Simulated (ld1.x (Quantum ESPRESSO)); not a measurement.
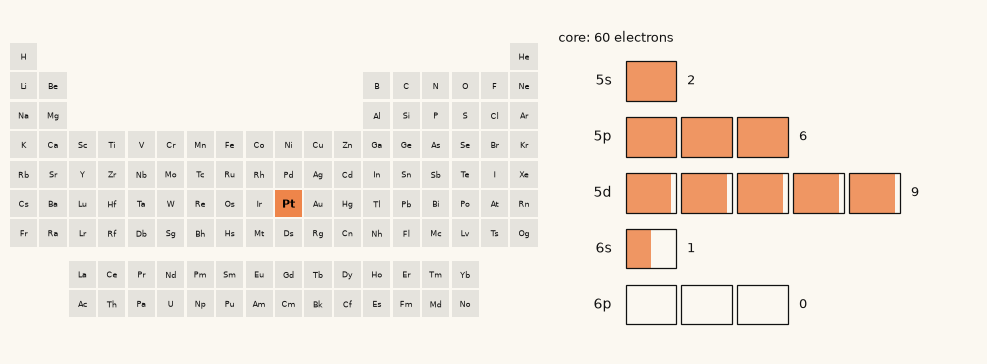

Left, the place of platinum in the periodic table; right, the valence shells of the reference configuration: a box for each of the 2l + 1 orbitals, shaded by the share of the shell that is filled, with the electron count at the right.

# Pseudopotential generation for Pt (part 1 of 2)

System: platinum (Pt, Z = 78), core [Kr] 4d10 4f14, reference valence 5s2 5p6 5d9 6s1 6p0, valence charge 18.
Method: TM potential, PBEsol, scalar-relativistic, made with ld1.x (Quantum ESPRESSO) 7.5.

## Input
```
 &input
   title='Pt', zed=78., rel=1, dft='PBESOL', iswitch=3,
   config='[Xe] 4f14 5d9 6s1 6p0',
   nld=3, rlderiv=1.85, eminld=-9.0, emaxld=5.0, deld=0.04
 /
 &inputp
   pseudotype=2, tm=.true., lloc=-1, rcloc=1.40,
   nlcc=.false.,
   file_pseudopw='Pt.UPF', file_wfcaegen='ae.wfc', file_wfcncgen='nc.wfc', file_beta='beta', file_chi='chi'
 /
3
5S  1  0   2.00   0.00  1.70  1.70  0.0
5P  2  1   6.00   0.00  1.65  1.65  0.0
5D  3  2   9.00   0.00  1.65  1.65  0.0
 &test
   configts(1)='5s2 5p6 5d9 6s1 6p0'
 /
```

## Input of the test run
```
 &input
   title='Pt', zed=78., rel=1, dft='PBESOL', iswitch=2,
   config='[Xe] 4f14 5d9 6s1 6p0'
 /
 &test
   file_pseudo='Pt.UPF', nconf=8,
   configts(1)='5s2 5p6 5d9 6s1 6p0',
   configts(2)='5s2 5p6 5d9 6s0 6p0',
   configts(3)='5s2 5p6 5d8 6s0 6p0',
   configts(4)='5s2 5p6 5d7 6s0 6p0',
   configts(5)='5s2 5p6 5d8 6s1 6p0',
   configts(6)='5s2 5p6 5d9 6s0 6p1',
   configts(7)='5s2 5p6 5d8 6s2 6p0',
   configts(8)='5s2 5p5 5d9 6s1 6p0'
 /
```

Command:
```bash
ld1.x < Pt.in > Pt.out
```

## Output
```
     Program LD1 v.7.5
     --------------------------- All-electron run ----------------------------

     Pt
     scalar relativistic calculation

     atomic number is 78.00
     dft =PBESOL   lsd =0 sic =0 latt =0  beta=0.20 tr2=1.0E-14
     Exchange-correlation= PBESOL
                           (   1   4  10   8   0   0   0)
     mesh =1277 r(mesh) =  98.81913 a.u. xmin = -7.00 dx = 0.01250
     1 Ry =  13.60569312 eV, c = 137.03599908

     n l     nl                  e(Ry)          e(Ha)          e(eV)
     1 0     1S 1( 2.00)     -5763.1273     -2881.5637    -78411.3417
     2 0     2S 1( 2.00)     -1012.4421      -506.2211    -13774.9768
     2 1     2P 1( 6.00)      -877.4235      -438.7117    -11937.9549
     3 0     3S 1( 2.00)      -237.8008      -118.9004     -3235.4442
     3 1     3P 1( 6.00)      -198.4911       -99.2456     -2700.6090
     4 0     4S 1( 2.00)       -51.0745       -25.5373      -694.9040
     4 1     4P 1( 6.00)       -38.1844       -19.0922      -519.5247
     3 2     3D 1(10.00)      -155.8772       -77.9386     -2120.8178
     5 0     5S 1( 2.00)        -7.4881        -3.7441      -101.8808
     5 1     5P 1( 6.00)        -4.1189        -2.0594       -56.0404
     4 2     4D 1(10.00)       -22.5406       -11.2703      -306.6800
     4 3     4F 1(14.00)        -5.1551        -2.5776       -70.1388
     5 2     5D 1( 9.00)        -0.4533        -0.2266        -6.1670
     6 0     6S 1( 1.00)        -0.4187        -0.2094        -5.6971
     6 1     6P 1( 0.00)        -0.0572        -0.0286        -0.7784

     final scf error:  7.2E-15 reached in  42 iterations

     Etot =  -36816.733068 Ry,  -18408.366534 Ha, -500917.171913 eV

     Ekin =   41068.331095 Ry,   20534.165548 Ha,  558763.109956 eV
     Encl =  -91511.185894 Ry,  -45755.592947 Ha,-1245073.112596 eV
     Eh   =   14324.191135 Ry,    7162.095568 Ha,  194890.548824 eV
     Exc  =    -698.069405 Ry,    -349.034702 Ha,   -9497.718098 eV

     normalization and overlap integrals

     s(1S/1S) =  1.000000  <r> =   0.0171  <r2> =    0.0004  r(max) =   0.0106
     s(2S/2S) =  1.000000  <r> =   0.0724  <r2> =    0.0062  r(max) =   0.0612
     s(2P/2P) =  1.000000  <r> =   0.0652  <r2> =    0.0052  r(max) =   0.0507
     s(3S/3S) =  1.000000  <r> =   0.1871  <r2> =    0.0401  r(max) =   0.1726
     s(3P/3P) =  1.000000  <r> =   0.1882  <r2> =    0.0411  r(max) =   0.1726
     s(4S/4S) =  1.000000  <r> =   0.4151  <r2> =    0.1945  r(max) =   0.3890
     s(4P/4P) =  1.000000  <r> =   0.4420  <r2> =    0.2221  r(max) =   0.4089
     s(3D/3D) =  1.000000  <r> =   0.1705  <r2> =    0.0340  r(max) =   0.1396
     s(5S/5S) =  1.000000  <r> =   0.9521  <r2> =    1.0177  r(max) =   0.8657
     s(5P/5P) =  1.000000  <r> =   1.1044  <r2> =    1.3820  r(max) =   0.9810
     s(4D/4D) =  1.000000  <r> =   0.4683  <r2> =    0.2536  r(max) =   0.4193
     s(4F/4F) =  1.000000  <r> =   0.5162  <r2> =    0.3248  r(max) =   0.3842
     s(5D/5D) =  1.000000  <r> =   1.6986  <r2> =    3.5132  r(max) =   1.2596
     s(6S/6S) =  1.000000  <r> =   2.9113  <r2> =    9.7729  r(max) =   2.3828
     s(6P/6P) =  1.000000  <r> =   5.0409  <r2> =   31.0227  r(max) =   3.5995

     ------------------------ End of All-electron run ------------------------

     --------------------- Generating NC pseudopotential ---------------------

      Generating local potential from pseudized AE potential:
      Matching radius rcloc =   1.4000

      Local pseudo, rcloc= 1.410 Estimated cut-off energy=    12.82 Ry

      Wfc   5S  rcut= 1.679  Using Troullier-Martins method

      Wfc   5P  rcut= 1.638  Using Troullier-Martins method

      Wfc   5D  rcut= 1.638  Using Troullier-Martins method

     ------------------- End of pseudopotential generation -------------------

     --------------------------- All-electron run ----------------------------

     Pt
     scalar relativistic calculation

     atomic number is 78.00
     dft =PBESOL   lsd =0 sic =0 latt =0  beta=0.20 tr2=1.0E-14
     Exchange-correlation= PBESOL
                           (   1   4  10   8   0   0   0)
     mesh =1277 r(mesh) =  98.81913 a.u. xmin = -7.00 dx = 0.01250
     1 Ry =  13.60569312 eV, c = 137.03599908

     n l     nl                  e(Ry)          e(Ha)          e(eV)
     1 0     1S 1( 2.00)     -5763.1273     -2881.5637    -78411.3417
     2 0     2S 1( 2.00)     -1012.4421      -506.2211    -13774.9768
     2 1     2P 1( 6.00)      -877.4235      -438.7117    -11937.9549
     3 0     3S 1( 2.00)      -237.8008      -118.9004     -3235.4442
     3 1     3P 1( 6.00)      -198.4911       -99.2456     -2700.6090
     4 0     4S 1( 2.00)       -51.0745       -25.5373      -694.9040
     4 1     4P 1( 6.00)       -38.1844       -19.0922      -519.5247
     3 2     3D 1(10.00)      -155.8772       -77.9386     -2120.8178
     5 0     5S 1( 2.00)        -7.4881        -3.7441      -101.8808
     5 1     5P 1( 6.00)        -4.1189        -2.0594       -56.0404
     4 2     4D 1(10.00)       -22.5406       -11.2703      -306.6800
     4 3     4F 1(14.00)        -5.1551        -2.5776       -70.1388
     5 2     5D 1( 9.00)        -0.4533        -0.2266        -6.1670
     6 0     6S 1( 1.00)        -0.4187        -0.2094        -5.6971
     6 1     6P 1( 0.00)        -0.0572        -0.0286        -0.7784

     final scf error:  7.2E-15 reached in  42 iterations

     Etot =  -36816.733068 Ry,  -18408.366534 Ha, -500917.171913 eV

     Ekin =   41068.331095 Ry,   20534.165548 Ha,  558763.109956 eV
     Encl =  -91511.185894 Ry,  -45755.592947 Ha,-1245073.112596 eV
     Eh   =   14324.191135 Ry,    7162.095568 Ha,  194890.548824 eV
     Exc  =    -698.069405 Ry,    -349.034702 Ha,   -9497.718098 eV

     normalization and overlap integrals

     s(1S/1S) =  1.000000  <r> =   0.0171  <r2> =    0.0004  r(max) =   0.0106
     s(2S/2S) =  1.000000  <r> =   0.0724  <r2> =    0.0062  r(max) =   0.0612
     s(2P/2P) =  1.000000  <r> =   0.0652  <r2> =    0.0052  r(max) =   0.0507
     s(3S/3S) =  1.000000  <r> =   0.1871  <r2> =    0.0401  r(max) =   0.1726
     s(3P/3P) =  1.000000  <r> =   0.1882  <r2> =    0.0411  r(max) =   0.1726
     s(4S/4S) =  1.000000  <r> =   0.4151  <r2> =    0.1945  r(max) =   0.3890
     s(4P/4P) =  1.000000  <r> =   0.4420  <r2> =    0.2221  r(max) =   0.4089
     s(3D/3D) =  1.000000  <r> =   0.1705  <r2> =    0.0340  r(max) =   0.1396
     s(5S/5S) =  1.000000  <r> =   0.9521  <r2> =    1.0177  r(max) =   0.8657
     s(5P/5P) =  1.000000  <r> =   1.1044  <r2> =    1.3820  r(max) =   0.9810
     s(4D/4D) =  1.000000  <r> =   0.4683  <r2> =    0.2536  r(max) =   0.4193
     s(4F/4F) =  1.000000  <r> =   0.5162  <r2> =    0.3248  r(max) =   0.3842
     s(5D/5D) =  1.000000  <r> =   1.6986  <r2> =    3.5132  r(max) =   1.2596
     s(6S/6S) =  1.000000  <r> =   2.9113  <r2> =    9.7729  r(max) =   2.3828
     s(6P/6P) =  1.000000  <r> =   5.0409  <r2> =   31.0227  r(max) =   3.5995

     ------------------------ End of All-electron run ------------------------

     Computing logarithmic derivative in   1.84423

       Warning: n=1, l=0 expected 0 nodes, found 1
       Setting wfc to zero for this iteration
       (This warning will only be printed once per wavefunction)

     Computing logarithmic derivative in   1.84423
     Computing the partial wave expansion
     R is outside the sphere for l=    0 j= 0.00
     R is outside the sphere for l=    1 j= 0.00
     R is outside the sphere for l=    2 j= 0.00

     ---------------------- Testing the pseudopotential ----------------------

     Pt
     scalar relativistic calculation

     atomic number is 78.00   valence charge is 18.00
     dft =PBESOL   lsd =0 sic =0 latt =0  beta=0.20 tr2=1.0E-14
     mesh =1277 r(mesh) =  98.81913 xmin = -7.00 dx = 0.01250

     n l     nl             e AE (Ry)        e PS (Ry)    De AE-PS (Ry)
     1 0     5S   1( 2.00)       -7.48810       -7.48907        0.00097
     2 1     5P   1( 6.00)       -4.11890       -4.11973        0.00083
     3 2     5D   1( 9.00)       -0.45326       -0.45383        0.00057
     2 0     6S   1( 1.00)       -0.41873       -0.54996        0.13123  !
     3 1     6P   1( 0.00)       -0.05721       -0.06004        0.00283

     eps = 2.7E-15  iter =174

     Etot =  -36816.733068 Ry,  -18408.366534 Ha, -500917.171913 eV
     Etotps =  -243.479030 Ry,    -121.739515 Ha,   -3312.700959 eV

     Ekin =      75.054657 Ry,      37.527328 Ha,    1021.170625 eV
     Encl =    -528.886714 Ry,    -264.443357 Ha,   -7195.870322 eV
     Ehrt =     206.223551 Ry,     103.111775 Ha,    2805.814349 eV
     Ecxc =     -22.871554 Ry,     -11.435777 Ha,    -311.183347 eV
     Epseu=      27.001031 Ry,      13.500515 Ha,     367.367736 eV

     ---------------------- End of pseudopotential test ----------------------
```

## Output of the test run (extracts)
```
     ---------------------- Testing the pseudopotential ----------------------

     Pt
     scalar relativistic calculation

     atomic number is 78.00   valence charge is 18.00
     dft =PBESOL   lsd =0 sic =0 latt =0  beta=0.20 tr2=1.0E-14
     mesh =1277 r(mesh) =  98.81913 xmin = -7.00 dx = 0.01250

     n l     nl             e AE (Ry)        e PS (Ry)    De AE-PS (Ry)
     1 0     5S   1( 2.00)       -7.48810       -7.48907        0.00097
     2 1     5P   1( 6.00)       -4.11890       -4.11973        0.00083
     3 2     5D   1( 9.00)       -0.45326       -0.45383        0.00057
     2 0     6S   1( 1.00)       -0.41873       -0.54996        0.13123  !
     3 1     6P   1( 0.00)       -0.05721       -0.06004        0.00283

     eps = 2.0E-13  iter =201

     Etot =  -36816.733069 Ry,  -18408.366535 Ha, -500917.171929 eV
     Etotps =  -243.479030 Ry,    -121.739515 Ha,   -3312.700959 eV

     Ekin =      75.054657 Ry,      37.527328 Ha,    1021.170625 eV
     Encl =    -528.886714 Ry,    -264.443357 Ha,   -7195.870322 eV
     Ehrt =     206.223551 Ry,     103.111775 Ha,    2805.814349 eV
     Ecxc =     -22.871554 Ry,     -11.435777 Ha,    -311.183347 eV
     Epseu=      27.001031 Ry,      13.500515 Ha,     367.367736 eV

     ---------------------- End of pseudopotential test ----------------------

     ---------------------- Testing the pseudopotential ----------------------

     Pt
     scalar relativistic calculation

     atomic number is 78.00   valence charge is 18.00
     dft =PBESOL   lsd =0 sic =0 latt =0  beta=0.20 tr2=1.0E-14
     mesh =1277 r(mesh) =  98.81913 xmin = -7.00 dx = 0.01250

     n l     nl             e AE (Ry)        e PS (Ry)    De AE-PS (Ry)
     1 0     5S   1( 2.00)       -8.09337       -8.18742        0.09406  !
     2 1     5P   1( 6.00)       -4.72801       -4.80636        0.07835  !
     3 2     5D   1( 9.00)       -1.05345       -1.10899        0.05554  !
     2 0     6S   1( 0.00)       -0.94766       -1.15084        0.20318  !
     3 1     6P   1( 0.00)       -0.48245       -0.51183        0.02938  !

     eps = 9.5E-13  iter =201

     Etot =  -36816.055030 Ry,  -18408.027515 Ha, -500907.946740 eV
     Etotps =  -242.635013 Ry,    -121.317506 Ha,   -3301.217521 eV
     dEtot_ae =       0.678039 Ry
     dEtot_ps =       0.844017 Ry,   Delta E=      -0.165978 Ry

     Ekin =      75.305953 Ry,      37.652976 Ha,    1024.589683 eV
     Encl =    -515.761569 Ry,    -257.880784 Ha,   -7017.293626 eV
     Ehrt =     194.368563 Ry,      97.184282 Ha,    2644.519025 eV
     Ecxc =     -22.422543 Ry,     -11.211271 Ha,    -305.074232 eV
     Epseu=      25.874583 Ry,      12.937291 Ha,     352.041630 eV

     ---------------------- End of pseudopotential test ----------------------

     ---------------------- Testing the pseudopotential ----------------------

     Pt
     scalar relativistic calculation

     atomic number is 78.00   valence charge is 18.00
     dft =PBESOL   lsd =0 sic =0 latt =0  beta=0.20 tr2=1.0E-14
     mesh =1277 r(mesh) =  98.81913 xmin = -7.00 dx = 0.01250

     n l     nl             e AE (Ry)        e PS (Ry)    De AE-PS (Ry)
     1 0     5S   1( 2.00)       -9.02774       -9.13516        0.10742  !
     2 1     5P   1( 6.00)       -5.64983       -5.74159        0.09176  !
     3 2     5D   1( 8.00)       -1.90428       -1.97265        0.06837  !
     2 0     6S   1( 0.00)       -1.62648       -1.89970        0.27323  !
     3 1     6P   1( 0.00)       -1.04624       -1.09016        0.04392  !

     eps = 1.3E-13  iter =201

     Etot =  -36814.585326 Ry,  -18407.292663 Ha, -500887.950396 eV
     Etotps =  -241.102951 Ry,    -120.551476 Ha,   -3280.372767 eV
     dEtot_ae =       2.147743 Ry
     dEtot_ps =       2.376078 Ry,   Delta E=      -0.228335 Ry

     Ekin =      73.734108 Ry,      36.867054 Ha,    1003.203640 eV
     Encl =    -498.479746 Ry,    -249.239873 Ha,   -6782.162458 eV
     Ehrt =     179.253470 Ry,      89.626735 Ha,    2438.867706 eV
     Ecxc =     -21.554472 Ry,     -10.777236 Ha,    -293.263529 eV
     Epseu=      25.943689 Ry,      12.971845 Ha,     352.981874 eV

     ---------------------- End of pseudopotential test ----------------------

     ---------------------- Testing the pseudopotential ----------------------

     Pt
     scalar relativistic calculation

     atomic number is 78.00   valence charge is 18.00
     dft =PBESOL   lsd =0 sic =0 latt =0  beta=0.20 tr2=1.0E-14
     mesh =1277 r(mesh) =  98.81913 xmin = -7.00 dx = 0.01250

     n l     nl             e AE (Ry)        e PS (Ry)    De AE-PS (Ry)
     1 0     5S   1( 2.00)      -10.07629      -10.19461        0.11832  !
     2 1     5P   1( 6.00)       -6.67916       -6.78178        0.10262  !
     3 2     5D   1( 7.00)       -2.85146       -2.93055        0.07909  !
     2 0     6S   1( 0.00)       -2.37619       -2.73581        0.35962  !
     3 1     6P   1( 0.00)       -1.69056       -1.74984        0.05928  !

     eps = 3.7E-12  iter =201

     Etot =  -36812.215138 Ry,  -18406.107569 Ha, -500855.702347 eV
     Etotps =  -238.658394 Ry,    -119.329197 Ha,   -3247.112870 eV
     dEtot_ae =       4.517931 Ry
     dEtot_ps =       4.820636 Ry,   Delta E=      -0.302705 Ry

     Ekin =      71.510133 Ry,      35.755066 Ha,     972.944919 eV
     Encl =    -479.034479 Ry,    -239.517239 Ha,   -6517.596113 eV
     Ehrt =     163.397043 Ry,      81.698521 Ha,    2223.130019 eV
     Ecxc =     -20.546355 Ry,     -10.273178 Ha,    -279.547406 eV
     Epseu=      26.015265 Ry,      13.007632 Ha,     353.955710 eV

     ---------------------- End of pseudopotential test ----------------------
```

(Continued in part 2.) Outcome of the run: generated; the pseudo-atom misses its reference levels by up to 1.79 eV (6s, which has no pseudo-wave of its own); ld1.x warns of wrong node counts.

Cost: the run behind this took 6 s of wall time on one thread (processor not recorded).
